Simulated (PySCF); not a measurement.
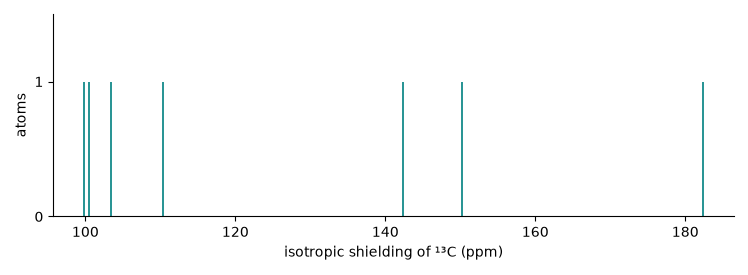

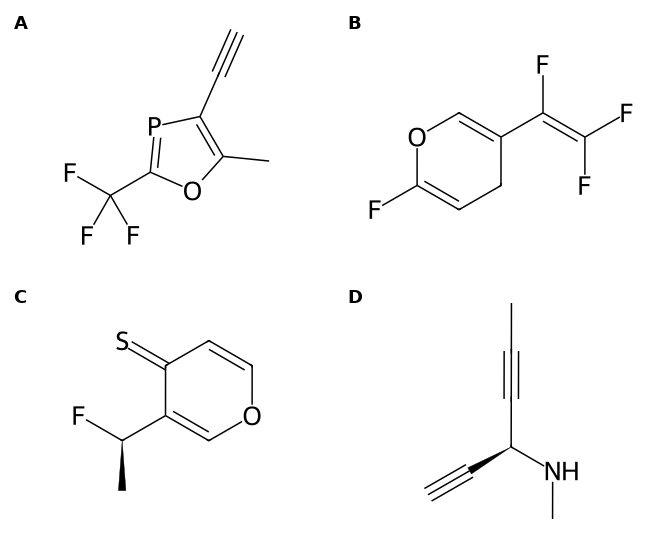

The sticks are computed shieldings of one of the molecules, for one fixed geometry (GFN2-xTB) with near-equal lines merged to their mean. Low shielding means a high chemical shift. Method: GIAO PBE0/pcSseg-1 NMR shielding, non-relativistic, gas phase (PySCF 2.14.0).

### Match the spectrum to a structure.

D, `C#C[C@@H](C#CC)NC`. Its 7 C atoms give lines at 99.8, 100.4, 103.5, 110.4, 142.4, 150.3, 182.3 ppm.

The geometry is semi-empirical. Around P such bond lengths and angles can be off by a tenth of an ångström or more and by several degrees, and values that hang on the shape move with them.

Cost: 4 timed runs behind this (PBE0/pcSseg-1 NMR shielding; inputs of 16 to 17 atoms) took 31 to 63 s of wall time each, on one thread of Arm Neoverse V1 or Arm Neoverse V2. The hosts were shared, so the times are rough.
